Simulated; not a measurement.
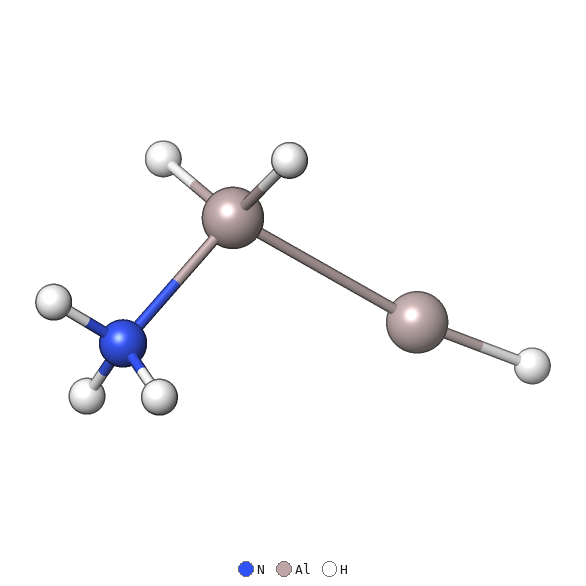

The species has charge +1 and is a spin singlet. The geometry was computed by an optimisation with PBE0-D4/def2-TZVP. No frequency run is at hand to confirm it as a minimum. Method: RKS B3LYP-D4/def2-TZVPP.

Computed properties:

The species is Al2H6N(+).
- dispersion correction: −19.9 kJ/mol

Time and hardware: the B3LYP-D4/def2-TZVPP run behind this (9 atoms in its input) took 1 s on 2 threads of AMD EPYC 9R45. The host was shared, and the program was a development build.
